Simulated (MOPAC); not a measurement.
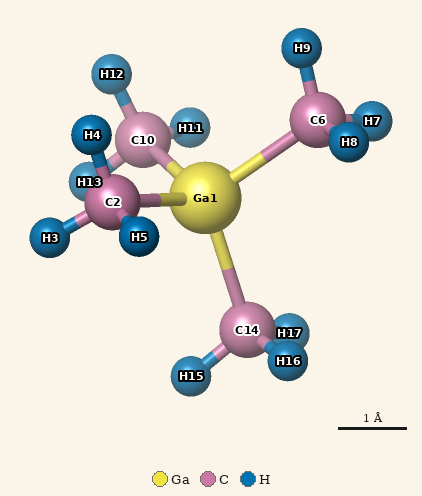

The input geometry (ball-and-stick view, seen at a tilt; atoms are numbered from 1 in the order of the input). Sticks mark near contacts.

**Run report: C4H12Ga (charge −1), geometry relaxation (part 1 of 4)**

- system: C4H12Ga, charge −1, multiplicity 3, SMILES [CH3][Ga-]([CH3])([CH3])[CH3]
- method: AM1, unrestricted, COSMO solvent acetonitrile (MOPAC 23.2.5)

The run did not end well. The geometry comes from this level: GFN1-xTB.

## Output
```
MOPAC v23.2.5
AM1 CALCULATION RESULTS

 *  AM1        - The AM1 Hamiltonian to be used
 *  TRIPLET    - SPIN STATE DEFINED AS A TRIPLET
 *  UHF        - UNRESTRICTED HARTREE-FOCK CALCULATION
 *
 *
 *
 *                 CHARGE ON SYSTEM = -1
 *
 *
 *
 *  EPS=35.7   - USE COSMO IMPLICIT SOLVATION MODEL
 *  PULAY      - PULAY'S METHOD TO BE USED IN SCF
 *  BFGS       - USE THE BFGS GEOMETRY OPTIMIZER
 *  THREADS=1  - MULTI-THREADING NOT USED
 *  CYCLES=    - DO A MAXIMUM OF 200 STEPS
 *  GNORM      - EXIT WHEN GRADIENT NORM DROPS BELOW 0.100
 *  ITRY=      - DO A MAXIMUM OF   100 ITERATIONS FOR SCF
 *  DAMP=      - DAMP SCF OSCILLATIONS USING DAMP=  0.50
 *  AUX        - OUTPUT AUXILIARY INFORMATION
 *  PL         - MONITOR CONVERGENCE IN DENSITY MATRIX
TRIPLET ITRY=100 BFGS PULAY PL UHF CHARGE=-1 GNORM=0.1 CYCLES=200 EPS=35.7 DAMP=0.5 AM1 AUX(PRECISION=9) THREADS=1 SYMMETRY
 optimise of C4H12Ga

  ATOM    CHEMICAL      BOND LENGTH      BOND ANGLE     TWIST ANGLE
 NUMBER    SYMBOL       (ANGSTROMS)      (DEGREES)       (DEGREES)
   (I)                     NA:I           NB:NA:I       NC:NB:NA:I       NA    NB    NC
     1      Ga          0.00000000       0.0000000       0.0000000        0     0     0
     2       C          2.10632200  *    0.0000000       0.0000000        1     0     0
     3       H          1.09953700  *  112.9770400  *    0.0000000        2     1     0
     4       H          1.09899700  *  105.5955000  *  124.1970700  *     2     3     1
     5       H          1.09915900  *  105.6307900  * -111.5801500  *     2     4     3
     6       C          2.10542100  *  109.5846600  *   55.7404900  *     1     2     4
     7       H          1.09953000  *  113.1153500  *  173.5642300  *     6     1     2
     8       H          1.09890100  *  105.5801100  *  124.1956200  *     6     7     1
     9       H          1.09935200  *  105.6339000  * -111.5387900  *     6     8     7
    10       C          2.10538400  *  109.4721600  *  173.5335800  *     1     6     8
    11       H          1.09918300  *  113.1877500  *   52.4917200  *    10     1     6
    12       H          1.09934800  *  105.5731000  *  124.1726600  *    10    11     1
    13       H          1.09925500  *  105.5772300  *  111.5195800  *    10    11    12
    14       C          2.10542800  *  109.5503900  *  -67.5059600  *     1    10    11
    15       H          1.09926700  *  113.0802500  *  -67.0993700  *    14     1    10
    16       H          1.09928700  *  105.5835200  *  124.1950400  *    14    15     1
    17       H          1.09929700  *  105.5852400  *  111.5507700  *    14    15    16

          CARTESIAN COORDINATES

    NO.       ATOM           X           Y           Z

     1        Ga          0.0000      0.0000      0.0000
     2         C          2.1063      0.0000      0.0000
     3         H          2.5355      1.0123      0.0000
     4         H          2.5387     -0.5043     -0.8755
     5         H          2.5388     -0.5042      0.8757
     6         C         -0.7057     -1.9780     -0.1494
     7         H         -1.7972     -2.0562     -0.0416
     8         H         -0.2850     -2.6450      0.6159
     9         H         -0.4703     -2.4488     -1.1145
    10         C         -0.6983      1.1201     -1.6403
    11         H         -1.7870      1.0550     -1.7767
    12         H         -0.2613      0.8006     -2.5971
    13         H         -0.4747      2.1932     -1.5576
    14         C         -0.7001      0.8601      1.7897
    15         H         -0.2667      1.8502      1.9904
    16         H         -0.4737      0.2531      2.6778
    17         H         -1.7895      1.0066      1.8020

           Empirical Formula: C4 H12 Ga  =    17 atoms

      MOLECULAR POINT GROUP   :   T

 TRIPLET STATE CALCULATION

          UHF CALCULATION, NO. OF ALPHA ELECTRONS =   17
                           NO. OF BETA  ELECTRONS =   15

          Geometry optimization using BFGS
 ITERATION   1 PLS= 0.100E+01 0.000E+00 ENERGY     5460.607773 DELTAE 5360.6077730
 ITERATION   2 PLS= 0.340E+00 0.365E+00 ENERGY      124.510304 DELTAE-5336.0974691
 ITERATION   3 PLS= 0.137E+00 0.375E-01 ENERGY       83.232537 DELTAE  -41.2777669
 ITERATION   4 PLS= 0.592E-01 0.142E-01 ENERGY       51.626563 DELTAE  -31.6059735
 ITERATION   5 PLS= 0.878E-02 0.234E-02 ENERGY       60.034451 DELTAE    8.4078872
 ITERATION   6 PLS= 0.953E-03 0.102E-03 ENERGY       58.493353 DELTAE   -1.5410981
 ITERATION   7 PLS= 0.196E-03 0.197E-04 ENERGY       58.090293 DELTAE   -0.4030595
 ITERATION   8 PLS= 0.897E-05 0.418E-05 ENERGY       58.064427 DELTAE   -0.0258657
 ITERATION   9 PLS= 0.144E-05 0.313E-05 ENERGY       58.049576 DELTAE   -0.0148516
 ITERATION  10 PLS= 0.256E-05 0.115E-05 ENERGY       58.055801 DELTAE    0.0062253
 ITERATION  11 PLS= 0.283E-05 0.213E-05 ENERGY       58.067037 DELTAE    0.0112362
 ITERATION  12 PLS= 0.880E-05 0.809E-06 ENERGY       58.061385 DELTAE   -0.0056518
 ITERATION  13 PLS= 0.532E-05 0.755E-06 ENERGY       58.062652 DELTAE    0.0012661
 ITERATION  14 PLS= 0.540E-05 0.178E-05 ENERGY       58.050958 DELTAE   -0.0116938
 ITERATION  15 PLS= 0.274E-05 0.168E-05 ENERGY       58.039885 DELTAE   -0.0110723
 ITERATION  16 PLS= 0.263E-05 0.178E-05 ENERGY       58.034195 DELTAE   -0.0056900
 ITERATION  17 PLS= 0.193E-05 0.272E-05 ENERGY       58.039579 DELTAE    0.0053835
 ITERATION  18 PLS= 0.166E-05 0.353E-05 ENERGY       58.036643 DELTAE   -0.0029361
 ITERATION  19 PLS= 0.131E-05 0.558E-05 ENERGY       57.988377 DELTAE   -0.0482660
 ITERATION  20 PLS= 0.203E-04 0.660E-05 ENERGY       57.932439 DELTAE   -0.0559381
 ITERATION  21 PLS= 0.109E-04 0.978E-05 ENERGY       57.952888 DELTAE    0.0204497
 ITERATION  22 PLS= 0.251E-05 0.202E-04 ENERGY       57.883597 DELTAE   -0.0692913
 ITERATION  23 PLS= 0.734E-05 0.184E-04 ENERGY       58.085162 DELTAE    0.2015648
 ITERATION  24 PLS= 0.557E-05 0.169E-04 ENERGY       58.039296 DELTAE   -0.0458658
 ITERATION  25 PLS= 0.228E-05 0.700E-05 ENERGY       58.019958 DELTAE   -0.0193385
 ITERATION  26 PLS= 0.751E-05 0.530E-05 ENERGY       57.932939 DELTAE   -0.0870182
 ITERATION  27 PLS= 0.183E-04 0.625E-05 ENERGY       57.887422 DELTAE   -0.0455172
 ITERATION  28 PLS= 0.966E-05 0.121E-04 ENERGY       57.776653 DELTAE   -0.1107689
 ITERATION  29 PLS= 0.108E-04 0.356E-04 ENERGY       57.809223 DELTAE    0.0325700
 ITERATION  30 PLS= 0.538E-04 0.733E-05 ENERGY       57.811407 DELTAE    0.0021838
 ITERATION  31 PLS= 0.138E-03 0.644E-05 ENERGY       57.593043 DELTAE   -0.2183643
 ITERATION  32 PLS= 0.459E-04 0.208E-04 ENERGY       57.520764 DELTAE   -0.0722786
 ITERATION  33 PLS= 0.240E-04 0.417E-04 ENERGY       57.184363 DELTAE   -0.3364013
 ITERATION  34 PLS= 0.474E-04 0.716E-04 ENERGY       57.553784 DELTAE    0.3694210
 ITERATION  35 PLS= 0.234E-03 0.158E-04 ENERGY       57.142587 DELTAE   -0.4111968
 ITERATION  36 PLS= 0.936E-04 0.332E-04 ENERGY       56.891835 DELTAE   -0.2507517
 ITERATION  37 PLS= 0.710E-04 0.637E-04 ENERGY       56.802506 DELTAE   -0.0893294
 ITERATION  38 PLS= 0.589E-04 0.181E-03 ENERGY       57.467090 DELTAE    0.6645839
 ITERATION  39 PLS= 0.138E-03 0.290E-04 ENERGY       57.246739 DELTAE   -0.2203503
 ITERATION  40 PLS= 0.256E-03 0.532E-04 ENERGY       56.660324 DELTAE   -0.5864156
 ITERATION  41 PLS= 0.131E-03 0.877E-04 ENERGY       56.019273 DELTAE   -0.6410509
 ITERATION  42 PLS= 0.143E-03 0.112E-03 ENERGY       57.096279 DELTAE    1.0770062
 ITERATION  43 PLS= 0.367E-04 0.126E-03 ENERGY       57.175350 DELTAE    0.0790711
 ITERATION  44 PLS= 0.474E-03 0.263E-04 ENERGY       57.174867 DELTAE   -0.0004837
 ITERATION  45 PLS= 0.102E-02 0.638E-05 ENERGY       55.566449 DELTAE   -1.6084172
 ITERATION  46 PLS= 0.378E-03 0.135E-03 ENERGY       54.362317 DELTAE   -1.2041327
 ITERATION  47 PLS= 0.313E-03 0.154E-03 ENERGY       52.302031 DELTAE   -2.0602856
 ITERATION  48 PLS= 0.245E-03 0.301E-03 ENERGY       54.655668 DELTAE    2.3536373
 ITERATION  49 PLS= 0.929E-04 0.852E-03 ENERGY       53.966613 DELTAE   -0.6890556
 ITERATION  50 PLS= 0.337E-03 0.833E-03 ENERGY       52.526274 DELTAE   -1.4403387
 ITERATION  51 PLS= 0.340E-03 0.132E-02 ENERGY       49.265353 DELTAE   -3.2609212
 ITERATION  52 PLS= 0.465E-03 0.540E-03 ENERGY       46.732616 DELTAE   -2.5327365
 ITERATION  53 PLS= 0.456E-03 0.392E-03 ENERGY       43.450960 DELTAE   -3.2816564
 ITERATION  54 PLS= 0.861E-03 0.135E-03 ENERGY       51.101347 DELTAE    7.6503874
 ITERATION  55 PLS= 0.377E-02 0.866E-04 ENERGY       48.412078 DELTAE   -2.6892696
 ITERATION  56 PLS= 0.206E-02 0.143E-03 ENERGY       44.319819 DELTAE   -4.0922589
 ITERATION  57 PLS= 0.901E-03 0.117E-03 ENERGY       42.826446 DELTAE   -1.4933728
 ITERATION  58 PLS= 0.356E-03 0.260E-03 ENERGY       41.135817 DELTAE   -1.6906295
 ITERATION  59 PLS= 0.215E-03 0.150E-03 ENERGY       39.656099 DELTAE   -1.4797175
 ITERATION  60 PLS= 0.140E-03 0.129E-03 ENERGY       37.780702 DELTAE   -1.8753966
 ITERATION  61 PLS= 0.314E-04 0.456E-03 ENERGY       37.914011 DELTAE    0.1333083
 ITERATION  62 PLS= 0.362E-04 0.875E-03 ENERGY       38.144399 DELTAE    0.2303885
 ITERATION  63 PLS= 0.710E-05 0.964E-03 ENERGY       37.227207 DELTAE   -0.9171920
 ITERATION  64 PLS= 0.790E-04 0.918E-04 ENERGY       36.625178 DELTAE   -0.6020292
 ITERATION  65 PLS= 0.594E-04 0.133E-03 ENERGY       36.684813 DELTAE    0.0596352
 ITERATION  66 PLS= 0.143E-04 0.248E-03 ENERGY       35.943527 DELTAE   -0.7412865
 ITERATION  67 PLS= 0.110E-03 0.305E-04 ENERGY       36.039875 DELTAE    0.0963478
 ITERATION  68 PLS= 0.151E-03 0.124E-04 ENERGY       36.197848 DELTAE    0.1579734
 ITERATION  69 PLS= 0.241E-03 0.108E-05 ENERGY       36.076630 DELTAE   -0.1212177
 ITERATION  70 PLS= 0.262E-03 0.102E-05 ENERGY       35.640423 DELTAE   -0.4362072
 ITERATION  71 PLS= 0.121E-03 0.274E-04 ENERGY       35.333811 DELTAE   -0.3066118
 ITERATION  72 PLS= 0.101E-03 0.298E-04 ENERGY       34.532070 DELTAE   -0.8017411
 ITERATION  73 PLS= 0.549E-04 0.243E-03 ENERGY       35.042442 DELTAE    0.5103721
 ITERATION  74 PLS= 0.623E-04 0.105E-03 ENERGY       34.787506 DELTAE   -0.2549360
 ITERATION  75 PLS= 0.648E-05 0.394E-03 ENERGY       34.841075 DELTAE    0.0535686
 ITERATION  76 PLS= 0.133E-05 0.584E-03 ENERGY       34.054940 DELTAE   -0.7861350
 ITERATION  77 PLS= 0.658E-04 0.104E-03 ENERGY       33.697559 DELTAE   -0.3573807
 ITERATION  78 PLS= 0.548E-04 0.712E-04 ENERGY       33.171133 DELTAE   -0.5264261
 ITERATION  79 PLS= 0.211E-03 0.218E-04 ENERGY       33.617449 DELTAE    0.4463161
 ITERATION  80 PLS= 0.393E-03 0.298E-04 ENERGY       33.885647 DELTAE    0.2681974
 ITERATION  81 PLS= 0.173E-03 0.387E-04 ENERGY       33.977116 DELTAE    0.0914695
 ITERATION  82 PLS= 0.413E-03 0.730E-06 ENERGY       33.441630 DELTAE   -0.5354861
 ITERATION  83 PLS= 0.101E-03 0.429E-04 ENERGY       33.164175 DELTAE   -0.2774552
 ITERATION  84 PLS= 0.782E-04 0.335E-04 ENERGY       32.667312 DELTAE   -0.4968625
 ITERATION  85 PLS= 0.396E-04 0.158E-03 ENERGY       33.019723 DELTAE    0.3524104
 ITERATION  86 PLS= 0.241E-04 0.133E-03 ENERGY       33.140684 DELTAE    0.1209617
 ITERATION  87 PLS= 0.107E-04 0.254E-03 ENERGY       33.233141 DELTAE    0.0924564
 ITERATION  88 PLS= 0.368E-05 0.432E-03 ENERGY       32.637961 DELTAE   -0.5951795
 ITERATION  89 PLS= 0.446E-04 0.739E-04 ENERGY       32.387361 DELTAE   -0.2506005
 ITERATION  90 PLS= 0.363E-04 0.489E-04 ENERGY       32.032245 DELTAE   -0.3551154
 ITERATION  91 PLS= 0.149E-03 0.185E-04 ENERGY       32.302716 DELTAE    0.2704703
 ITERATION  92 PLS= 0.252E-03 0.150E-04 ENERGY       32.488007 DELTAE    0.1852909
 ITERATION  93 PLS= 0.104E-03 0.429E-04 ENERGY       32.484518 DELTAE   -0.0034888
 ITERATION  94 PLS= 0.247E-03 0.118E-05 ENERGY       32.135928 DELTAE   -0.3485899
 ITERATION  95 PLS= 0.767E-04 0.193E-04 ENERGY       31.963664 DELTAE   -0.1722642
 ITERATION  96 PLS= 0.457E-04 0.193E-04 ENERGY       31.728722 DELTAE   -0.2349415
 ITERATION  97 PLS= 0.140E-04 0.534E-04 ENERGY       31.912506 DELTAE    0.1837834
 ITERATION  98 PLS= 0.671E-05 0.108E-03 ENERGY       31.944530 DELTAE    0.0320244
 ITERATION  99 PLS= 0.722E-06 0.175E-03 ENERGY       31.877178 DELTAE   -0.0673523
 """""""""""""""UNABLE TO ACHIEVE SELF-CONSISTENCE, JOB CONTINUING
 ITERATION   1 PLS= 0.256E-05 0.127E-03 ENERGY      -20.482224 DELTAE -120.4822242
 ITERATION   2 PLS= 0.611E-02 0.151E-01 ENERGY      -20.992995 DELTAE   -0.5107705
 ITERATION   3 PLS= 0.526E-04 0.489E-04 ENERGY      -21.137156 DELTAE   -0.1441616
 ITERATION   4 PLS= 0.253E-04 0.184E-04 ENERGY      -21.273280 DELTAE   -0.1361236
 ITERATION   5 PLS= 0.903E-05 0.871E-05 ENERGY      -21.351851 DELTAE   -0.0785713
 ITERATION   6 PLS= 0.319E-05 0.107E-04 ENERGY      -21.141940 DELTAE    0.2099111
 ITERATION   7 PLS= 0.207E-04 0.918E-04 ENERGY      -21.280070 DELTAE   -0.1381301
 ITERATION   8 PLS= 0.110E-04 0.379E-04 ENERGY      -21.345720 DELTAE   -0.0656495
 ITERATION   1 PLS= 0.127E-04 0.262E-04 ENERGY      -23.906008 DELTAE -123.9060084
 ITERATION   2 PLS= 0.330E-02 0.370E-02 ENERGY      -24.972501 DELTAE   -1.0664925
[... 262 lines of further cycles ...]
 ITERATION   4 PLS= 0.583E-04 0.569E-04 ENERGY      -87.072125 DELTAE   -0.1920171
 ITERATION   5 PLS= 0.349E-05 0.311E-05 ENERGY      -87.091816 DELTAE   -0.0196912
 ITERATION   1 PLS= 0.345E-06 0.383E-06 ENERGY      -86.445053 DELTAE -186.4450530
 ITERATION   2 PLS= 0.391E-02 0.413E-02 ENERGY      -86.979609 DELTAE   -0.5345556
 ITERATION   3 PLS= 0.498E-04 0.501E-04 ENERGY      -87.087894 DELTAE   -0.1082854
 ITERATION   4 PLS= 0.131E-04 0.129E-04 ENERGY      -87.130438 DELTAE   -0.0425439
 ITERATION   1 PLS= 0.678E-06 0.621E-06 ENERGY      -87.044951 DELTAE -187.0449509
 ITERATION   2 PLS= 0.287E-03 0.316E-03 ENERGY      -87.134026 DELTAE   -0.0890751
 ITERATION   3 PLS= 0.314E-07 0.313E-06 ENERGY      -87.134362 DELTAE   -0.0003359
 ITERATION   4 PLS= 0.175E-07 0.402E-07 ENERGY      -87.134486 DELTAE   -0.0001246

                    NO POINT LOWER IN ENERGY THAN THE STARTING POINT
                    COULD BE FOUND IN THE LINE MINIMIZATION
 CYCLE:    20 TIME:   0.070 TIME LEFT:  2.00D  GRAD.:    18.475 HEAT: -87.16312
 ITERATION   1 PLS= 0.267E-09 0.159E-07 ENERGY      -87.156399 DELTAE -187.1563987
 ITERATION   2 PLS= 0.363E-03 0.344E-03 ENERGY      -87.256132 DELTAE   -0.0997329
 ITERATION   3 PLS= 0.112E-05 0.127E-05 ENERGY      -87.258567 DELTAE   -0.0024359
 ITERATION   4 PLS= 0.272E-06 0.258E-06 ENERGY      -87.259381 DELTAE   -0.0008131
 ITERATION   1 PLS= 0.114E-07 0.203E-07 ENERGY      -69.833687 DELTAE -169.8336872
 ITERATION   2 PLS= 0.274E-01 0.273E-01 ENERGY      -83.017731 DELTAE  -13.1840436
 ITERATION   3 PLS= 0.148E-02 0.150E-02 ENERGY      -86.559041 DELTAE   -3.5413100
 ITERATION   4 PLS= 0.447E-03 0.441E-03 ENERGY      -88.245739 DELTAE   -1.6866980
 ITERATION   5 PLS= 0.284E-04 0.282E-04 ENERGY      -88.409567 DELTAE   -0.1638283
[... 287 lines of further cycles ...]
 ITERATION   4 PLS= 0.773E-04 0.771E-04 ENERGY      -93.288325 DELTAE   -0.2123099
 ITERATION   5 PLS= 0.758E-06 0.787E-06 ENERGY      -93.291516 DELTAE   -0.0031912
 ITERATION   1 PLS= 0.690E-07 0.895E-07 ENERGY      -93.195241 DELTAE -193.1952409
 ITERATION   2 PLS= 0.289E-03 0.334E-03 ENERGY      -93.280421 DELTAE   -0.0851804
 ITERATION   3 PLS= 0.112E-05 0.142E-05 ENERGY      -93.282969 DELTAE   -0.0025480
 ITERATION   4 PLS= 0.264E-06 0.291E-06 ENERGY      -93.283740 DELTAE   -0.0007702
 ITERATION   1 PLS= 0.408E-08 0.103E-07 ENERGY      -93.203346 DELTAE -193.2033457
 ITERATION   2 PLS= 0.274E-03 0.320E-03 ENERGY      -93.288817 DELTAE   -0.0854709
 ITERATION   3 PLS= 0.112E-05 0.130E-05 ENERGY      -93.291229 DELTAE   -0.0024124
 ITERATION   4 PLS= 0.260E-06 0.259E-06 ENERGY      -93.291934 DELTAE   -0.0007048
```

The MOPAC run behind this (17 atoms in its input) lasted 2.2 s of wall time on one thread of Arm Neoverse N1. Launch command: `mopac mol.mop`. The host was shared with other jobs, which can slow a run.
